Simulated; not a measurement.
**C2H7NZn: one change and its effect**

System: C2H7NZn, SMILES NC[CH2][ZnH].
Method of the first run: RKS wB97M-V/def2-SVP.

The geometry comes from this level: PBE0-D4/def2-TZVP. Text and figures count atoms from 1; the logs count them from 0 in places.

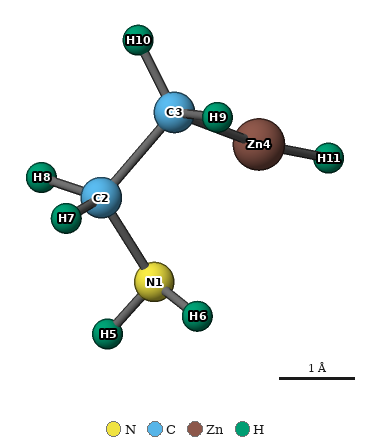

Figure 1. The input geometry (ball-and-stick view, seen at a tilt; atoms are numbered from 1 in the order of the input). Sticks mark near contacts.

### Input, the first run
```yaml
crystal:
  periodic: [false, false, false]
  atoms:
    - {symbol: N, position_ang: [-1.119544, 0.510198, -0.226213]}
    - {symbol: C, position_ang: [0.329443, 0.757183, -0.372701]}
    - {symbol: C, position_ang: [1.056952, -0.305727, 0.434365]}
    - {symbol: Zn, position_ang: [-0.277131, -1.766006, 0.270318]}
    - {symbol: H, position_ang: [-1.668338, 0.981178, -0.936199]}
    - {symbol: H, position_ang: [-1.445036, 0.855421, 0.670076]}
    - {symbol: H, position_ang: [0.599300, 1.787626, -0.100577]}
    - {symbol: H, position_ang: [0.563210, 0.640514, -1.434415]}
    - {symbol: H, position_ang: [1.166141, -0.001943, 1.481410]}
    - {symbol: H, position_ang: [2.060897, -0.506402, 0.056042]}
    - {symbol: H, position_ang: [-1.200692, -3.009044, 0.178395]}
basis:
  gaussian: {orbitals: def2-SVP}
hamiltonian: {xc: {name: wB97M-V}}
output: {orbitals: {seedname: orbitals}}
```

Hardware: 4 threads of Oxide Virtual Turin-like, 27 GiB of memory available, shared host.

### Output (the first run)
```
Functional definition: wB97M-V
  parameter omega = 0.3/bohr
  parameter cx = 0.15
  parameter cx01 = 1.007
  parameter cx10 = 0.259
  parameter css00 = 0.443
  parameter css04 = -1.437
  parameter css10 = -4.535
  parameter css20 = -3.390
  parameter css43 = 4.278
  parameter cos00 = 1.000
  parameter cos10 = 1.358
  parameter cos20 = 2.924
  parameter cos21 = -8.812
  parameter cos60 = -1.390
  parameter cos61 = 9.142
  parameter b = 6.0
  parameter c = 0.01
  gx(w, u) = 1 - cx + cx01*u + cx10*w
  gss(w, u) = css00 + css04*u^4 + css10*w + css20*w^2 + css43*w^4*u^3
  gos(w, u) = cos00 + cos10*w + (cos20 + cos21*u)*w^2 + (cos60 + cos61*u)*w^6
  exchange = spin_sum(e_x_unif_sr(omega)*gx(b97_w, b97_u_x)) + cx*exact_x_sr(omega) + exact_x_lr(omega)
  correlation = spin_sum(e_c_pw_mod_same_spin*gss(b97_w, b97_u_same))
      + integral(e_c_pw_mod_opposite_spin*gos(b97_w_opposite, b97_u_opposite)) + vv10(b, c)
1280 factors; their error is unknown
274 factors; integrals over basis functions are off by at most 6.6e-6 eV
mean field evaluation 1: about -52077.7373 eV, gradient 5.0e1 eV
mean field evaluation 2: about -52078.7815 eV, gradient 4.7e1 eV
mean field evaluation 4: about -52082.9535 eV, gradient 2.2e0 eV
mean field evaluation 8: about -52083.0221 eV, gradient 6.4e-2 eV
mean field -52083.02212355 eV, -1914.0157599000 hartree, gradient 7.7e-5 eV, S^2 0.000000; 0 other end points of the search recorded, 0 dependent functions left out
reference -52083.02217810 eV, -1914.0157619048 hartree; 28, 28 occupied and 80, 80 virtual orbitals, 1280 factors
Total energy: -52083.02217810 eV, -1914.0157619048 hartree
```

The input of the second run differs as follows (lines with − go, lines with + come):
```diff
-  gaussian: {orbitals: def2-SVP}
+  gaussian: {orbitals: "def2-QZVPP.json"}
```

What does this change do to the results?

The total energy of the second run is 292.0 kcal/mol lower, which measures the change of settings and not a stability. The HOMO goes from −8.67 to −8.89 eV. The LUMO goes from 2.49 to 0.90 eV. The basis functions go from 108 to 481. On the same kind of shared host the second run took about 4.5 times as long.

### Output (the second run)
```
Functional definition: wB97M-V
  parameter omega = 0.3/bohr
  parameter cx = 0.15
  parameter cx01 = 1.007
  parameter cx10 = 0.259
  parameter css00 = 0.443
  parameter css04 = -1.437
  parameter css10 = -4.535
  parameter css20 = -3.390
  parameter css43 = 4.278
  parameter cos00 = 1.000
  parameter cos10 = 1.358
  parameter cos20 = 2.924
  parameter cos21 = -8.812
  parameter cos60 = -1.390
  parameter cos61 = 9.142
  parameter b = 6.0
  parameter c = 0.01
  gx(w, u) = 1 - cx + cx01*u + cx10*w
  gss(w, u) = css00 + css04*u^4 + css10*w + css20*w^2 + css43*w^4*u^3
  gos(w, u) = cos00 + cos10*w + (cos20 + cos21*u)*w^2 + (cos60 + cos61*u)*w^6
  exchange = spin_sum(e_x_unif_sr(omega)*gx(b97_w, b97_u_x)) + cx*exact_x_sr(omega) + exact_x_lr(omega)
  correlation = spin_sum(e_c_pw_mod_same_spin*gss(b97_w, b97_u_same))
      + integral(e_c_pw_mod_opposite_spin*gos(b97_w_opposite, b97_u_opposite)) + vv10(b, c)
1578 factors; their error is unknown
384 factors; integrals over basis functions are off by at most 2.3e-5 eV
mean field evaluation 1: about -52087.8035 eV, gradient 6.5e1 eV
mean field evaluation 2: about -52087.6815 eV, gradient 7.4e1 eV
mean field evaluation 4: about -52095.6057 eV, gradient 4.2e0 eV
mean field evaluation 8: about -52095.6357 eV, gradient 9.7e-2 eV
mean field evaluation 16: about -52095.6829 eV, gradient 7.8e-5 eV
mean field -52095.68292289 eV, -1914.4810356939 hartree, gradient 7.8e-5 eV, S^2 0.000000; 0 other end points of the search recorded, 0 dependent functions left out
reference -52095.68299217 eV, -1914.4810382400 hartree; 28, 28 occupied and 453, 453 virtual orbitals, 1578 factors
Total energy: -52095.68299217 eV, -1914.4810382400 hartree
```

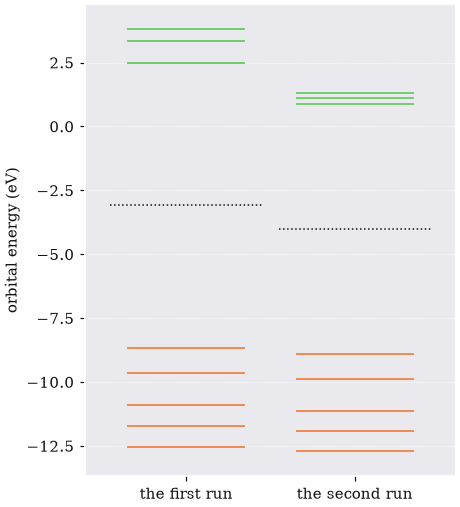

Figure 2. The five highest filled and three lowest empty orbital energies of the two runs; the dotted lines part filled from empty levels. The HOMO–LUMO gap is 11.15 eV in the first run and 9.78 eV in the second run.

### The two runs side by side

```tsv
quantity	the first run	the second run
outcome	converged	converged
total energy (hartree)	−1914.015762	−1914.481038
HOMO (eV)	−8.67	−8.89
LUMO (eV)	2.49	0.90
basis functions	108	481
wall time (shared host)	3.4 s	16 s
```
